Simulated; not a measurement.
BCl2HO···H2S

The calculation's input:

```
crystal:
  periodic: [false, false, false]
  atoms:
    - { symbol: B, position_ang: [0.0, 0.0, 0.0] }
    - { symbol: Cl, position_ang: [0.0, 0.0, 2.21] }
    - { symbol: Cl, position_ang: [1.6108, 0.0, -0.93] }
    - { symbol: O, position_ang: [-1.2211, 0.0, -0.705] }
    - { symbol: H, position_ang: [-1.7308, -0.8467, -0.4965] }
    - { symbol: S, position_ang: [0.4671, 2.0251, 0.6906] }
    - { symbol: H, position_ang: [1.5159, 1.9729, 1.6165] }
    - { symbol: H, position_ang: [0.2893, 1.2542, 1.8263] }
basis:
  gaussian: { orbitals: def2-SVP }
hamiltonian:
  xc: { name: BHLYP }
  dispersion: d4
relax:
  f_tol: 0.15
  max_steps: 25
  restrain:
    - { distance: [0, 5], at: 3.09, k: 30.0 }
    - { distance: [7, 1], at: 2.57, k: 30.0 }
    - { distance: [0, 1], at: 1.86, k: 30.0 }
    - { distance: [7, 5], at: 1.4, k: 30.0 }
output:
  orbitals: {}
```

Run with:

```sh
dft run input.yaml --threads 2 --pin off --max-ram 3072MiB --backend cpu --events-out ev --progress --plain --runs-dir out
```

The fields are those of the run's last geometry, not of the input's.

Not at a stationary point (largest force 1.0 eV/Å).

Level of theory: RKS BHLYP-D4/def2-SVP.

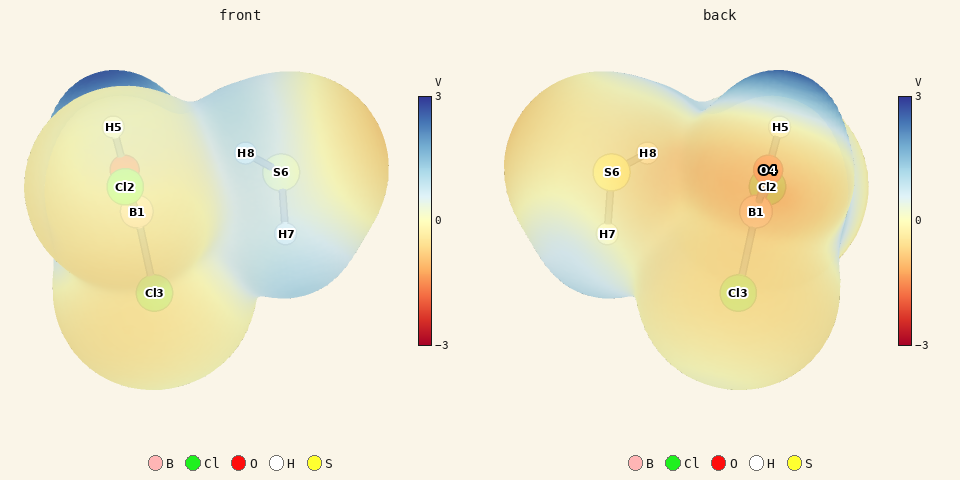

Figure 1. The electrostatic potential painted on the density surface at 0.001 e/bohr³, seen from the front and from behind; the colour scale runs from red (negative) to blue (positive).

Question: Where is the surface potential most negative and most positive?

Answer: The most negative region (about −1.0 V) lies over O4, the most positive (about +2.5 V) over H5. O4 is a likely acceptor of a hydrogen bond.

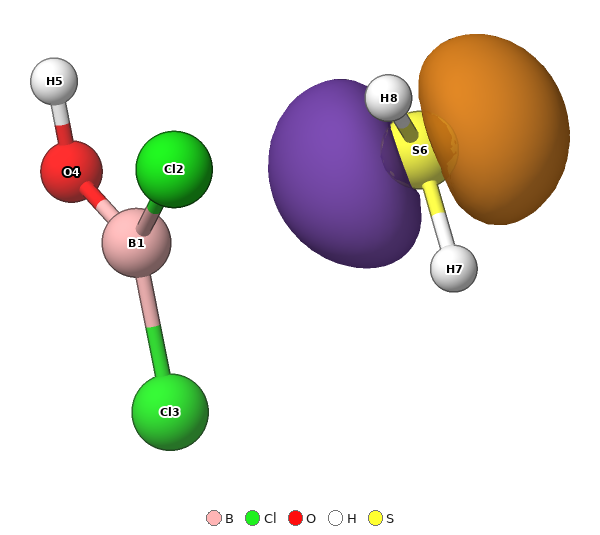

Figure 2. The HOMO at ±0.2 Å⁻³ᐟ² (orange and purple are the two phases), seen across its widest extent.

Question: Describe this orbital and give its energy.

Answer: Its weight (Hirshfeld) is mainly on S6 (about 85 %); largely a lone pair of S6. Its energy is −8.59 eV.

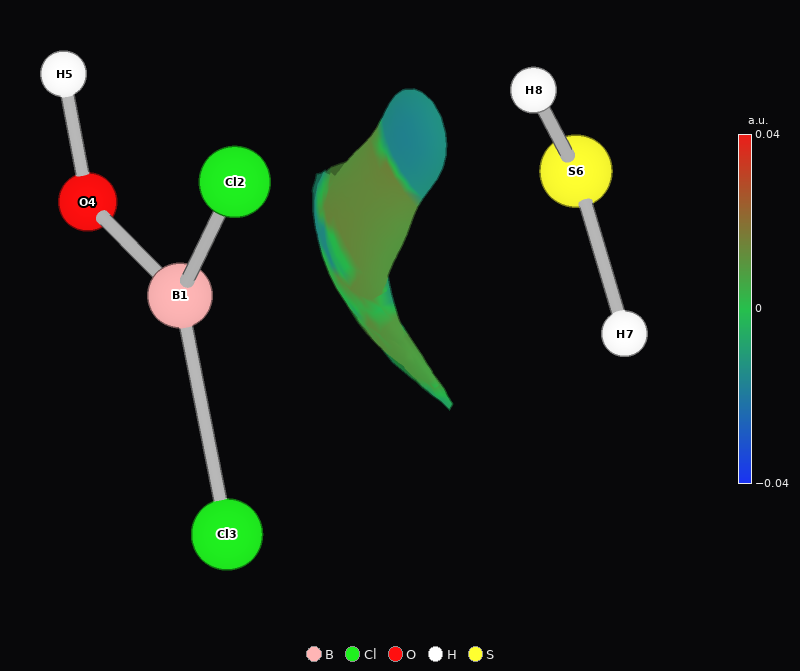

Figure 3. Non-covalent interaction (NCI) plot: the surface where the reduced density gradient is 0.4, for densities under 0.05 a.u., coloured by sign(λ₂)ρ; seen across its widest extent.

Question: Which non-covalent interactions does the plot reveal?

Answer: Between H8 on one side and Cl2 on the other: a weak contact, attractive (blue-green) on one side and crowded (olive to red) on the other.

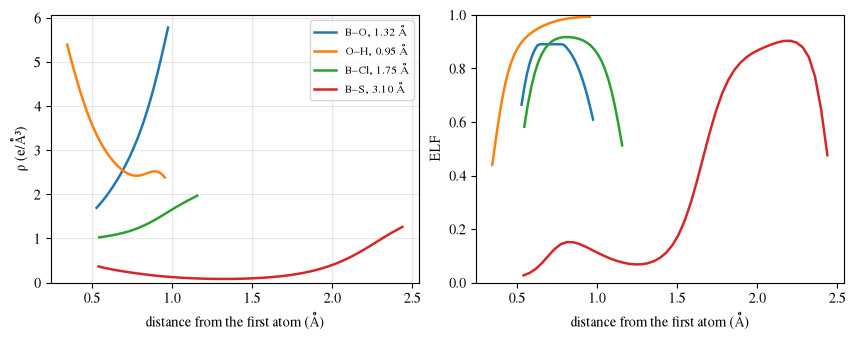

Figure 4. Electron density and electron localisation function along straight lines between neighbouring atoms. The curves leave out the atomic cores.

Question: Compare the contacts.

Answer: B–O (1.32 Å): ρ is about 2.3 e/Å³ halfway; the ELF peaks at about 0.90 between the atoms; a short, strongly polar bond.
O–H (0.95 Å): the density is about 3.8 e/Å³ at the midpoint; the ELF climbs to about 1 towards the hydrogen, as it does in any bond to H: an ordinary covalent bond to hydrogen.
B–Cl (1.75 Å): ρ is about 1.4 e/Å³ halfway; the ELF peaks at about 0.90 between the atoms; a polar covalent bond.
B1···S6 (3.10 Å): the density falls to about 0.08 e/Å³ on the way; the ELF peaks at about 0.90 in the valence shell of S, 0.9 Å from its nucleus, and is about 0.25 at the midpoint.

The BHLYP-D4/def2-SVP relaxation behind this (8 atoms in its input) took 42 s (wall time) on 2 threads of Intel Xeon Platinum 8259CL (Skylake/Cascade Lake), with a peak memory of 0.23 GiB. The host was shared with other jobs. The program was a development build.
